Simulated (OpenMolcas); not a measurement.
```
&GATEWAY
Basis set
Yb.ANO-RCC-VDZP.
Yb1 0.0 0.0 0.0 Angstrom
End of basis
Basis set
Cl.ANO-RCC-VDZP.
L1 2.619000 0.000000 0.000000 Angstrom
L2 0.000000 2.619000 0.000000 Angstrom
L3 0.000000 0.000000 2.619000 Angstrom
End of basis
Basis set
Cs.EMB-AIMP.Al-Abdalla.0s.0s.ECP.Cs2NaYCl6.
PseudoCharge
* 4 symmetry-unique lattice sites within 7.6 angstrom
End of basis
Basis set
Na.EMB-AIMP.Al-Abdalla.0s.0s.ECP.Cs2NaYCl6.
PseudoCharge
* 3 symmetry-unique lattice sites within 7.6 angstrom
End of basis
Basis set
Cl.EMB-AIMP.Al-Abdalla.0s.0s.ECP.Cs2NaYCl6.
PseudoCharge
* 12 symmetry-unique lattice sites within 7.6 angstrom
End of basis
Basis set
Y.EMB-AIMP.Al-Abdalla.0s.0s.ECP.Cs2NaYCl6.
PseudoCharge
* 6 symmetry-unique lattice sites within 7.6 angstrom
End of basis
Symmetry
XYZ
AngMom=0.0 0.0 0.0
AMFI
RICD
XField
1564 Angstrom 0
* Evjen-weighted lattice charges
&SEWARD
&RASSCF
FileOrb=start.orb
Symmetry=2
Spin=2
nActEl=13 0 0
Inactive=42 39
Ras2=0 7
CIRoot=7 7 1
SDav=7
CIMx=300
Iter=150 100
PrWF=0.3
OrbListing=Nothing
MaxOrb=0
LevShft=1.0
>>> COPY $Project.JobIph JOB001
&RASSI
NrOfJobIphs=1 7
1 2 3 4 5 6 7
IphNames
JOB001
EJob
SpinOrbit
DIPRint=1.0
SOCoupling=1000.0
Subsets=2
Property=9
'ANGMOM' 1 'ANGMOM' 2 'ANGMOM' 3 'MLTPL  1' 1 'MLTPL  1' 2 'MLTPL  1' 3
'AMFI' 1 'AMFI' 2 'AMFI' 3
SOProperty=3
'ANGMOM' 1 'ANGMOM' 2 'ANGMOM' 3
```

Command:
```bash
OMP_NUM_THREADS=1 MOLCAS_MEM=2457 MOLCAS_PROJECT=a pymolcas a.inp > a.log  # once for each step of the input, in one work folder
```

The calculation used state-averaged CASSCF, active space 13 electrons in the shell 4f, basis ANO-RCC-VDZP on all atoms, DKH2 scalar Hamiltonian, spin-orbit coupling by RASSI with atomic mean-field integrals (OpenMolcas).

Yb³⁺ (4f¹³) as a dopant in Cs₂NaYCl₆, a cluster with its 6 nearest Cl⁻ at 2.619 Å (octahedron) embedded in model potentials and point charges; the geometry was set, not optimised. The cluster and the levels that result:

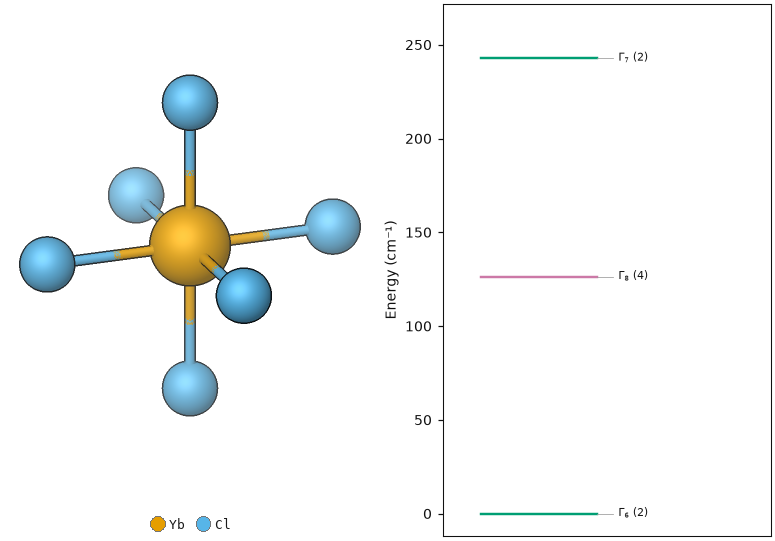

Labels give the representation in O, Td, D4 or D3 as the site allows (double group for half-integer spin) where it could be assigned and, in brackets, the degeneracy; spin-free states, where drawn, share the zero of the spin-orbit levels.

The ground level is Γ₆, a Kramers doublet, 100 % from states of spin multiplicity 2, effective J = 3.50, with |mJ| = 1/2 the largest share (58 %). Its principal g values are 2.65, 2.65 and 2.65, isotropic. The next level lies at 126 cm⁻¹ (Γ₈). The lowest J multiplet spreads over 243 cm⁻¹. The active orbitals hold 100 % metal character (Löwdin), and the Mulliken charge of the metal is +1.61.

Note: the geometry is set by hand, with no relaxation and no charge compensation.

Timing: the OpenMolcas run behind this (15 atoms in its input) took 28 s of wall time on one thread of Arm Neoverse V1. The host was shared, so the time is rough.
